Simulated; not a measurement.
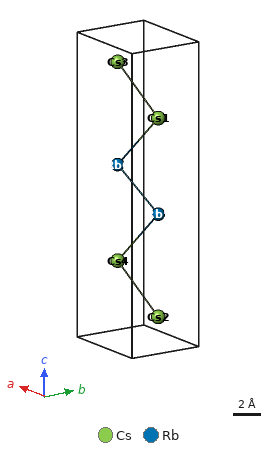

Solid Cs2Rb (a generated structure, set up in P-3m1), before the relaxation. The picture is a ball-and-stick view of the cell of the calculation, seen from a free direction.

Method: DFT PBE, scalar-relativistic, plane waves, PAW.

The input:
```yaml
crystal:
  lattice:
    - [5.3358547956, 0.0, 0.0]
    - [-2.6679273978, 4.6209858039, 0.0]
    - [0.0, 0.0, 25.9422685]
  atoms:
    - { symbol: Cs, position: [0.3333333333, 0.6666666667, 0.739176] }
    - { symbol: Cs, position: [0.3333333333, 0.6666666667, 0.086877] }
    - { symbol: Cs, position: [0.6666666667, 0.3333333333, 0.913123] }
    - { symbol: Cs, position: [0.6666666667, 0.3333333333, 0.260824] }
    - { symbol: Rb, position: [0.3333333333, 0.6666666667, 0.423988] }
    - { symbol: Rb, position: [0.6666666667, 0.3333333333, 0.576012] }
basis:
  ecutwfc: 420
kpoints:
  mp_grid: { grid: [12, 12, 2] }
hamiltonian:
  xc: pbe
scf:
  occupations: { method: fermi_dirac, width: 0.15 }
output:
  forces: true
  stress: true
  eigenvalues: true
relax:
  adjacent_minimum: "off"
  f_tol: 0.001
  max_steps: 60
  cell: { stress_tol: 0.01 }
```

Launched with:
```bash
dft run input.yaml --threads 4 --pin off --max-ram 8192MiB --backend cpu --events-out ev --progress --plain --runs-dir out
```

**Predict the outcome.**

The largest moves relative to the cell, 0.004 Å, are those of Cs1, Cs4, Rb5 and Rb6. Cs1 goes along +c. By element the largest moves are Cs 0.004 Å, Rb 0.004 Å. Cell: a = b 5.336 → 5.371 Å (+0.7 %), c 25.942 → 26.113 Å (+0.7 %). Volume +2.0 %. Among the contacts that change: Rb5–Rb6 5.004 → 5.044 Å, Cs1–Cs1 5.336 → 5.371 Å, Rb5–Rb5 5.336 → 5.371 Å, Cs1–Rb6 5.235 → 5.270 Å. The space group stays P-3m1 (No. 164). Over 4 accepted moves (5 points after the start) the energy falls by 1.7 meV per cell of the calculation. The largest force component goes from 0.0022 to under 0.0001 eV/Å. The pressure goes from 0.04 to 0.00 GPa. The SCF was repeated once at an unchanged geometry on a basis and grid sized afresh for the cell, which shifted the energy by less than 0.05 meV per cell of the calculation at most.

Final geometry:

```
Cs Rb
1.0
     5.37100    0.00000    0.00000
    -2.68550    4.65142    0.00000
     0.00000    0.00000   26.11305
Cs Rb
4 2
Direct
  0.33333 0.66667 0.73935
  0.33333 0.66667 0.08687
  0.66667 0.33333 0.91313
  0.66667 0.33333 0.26065
  0.33333 0.66667 0.42382
  0.66667 0.33333 0.57618
```

Time and hardware: the PBE cell relaxation behind this (6 atoms in its input) needed 1.8 min of wall time on 4 threads of Arm Neoverse V2, with a peak memory of 1.5 GiB. The host was shared, and the program was a development build.
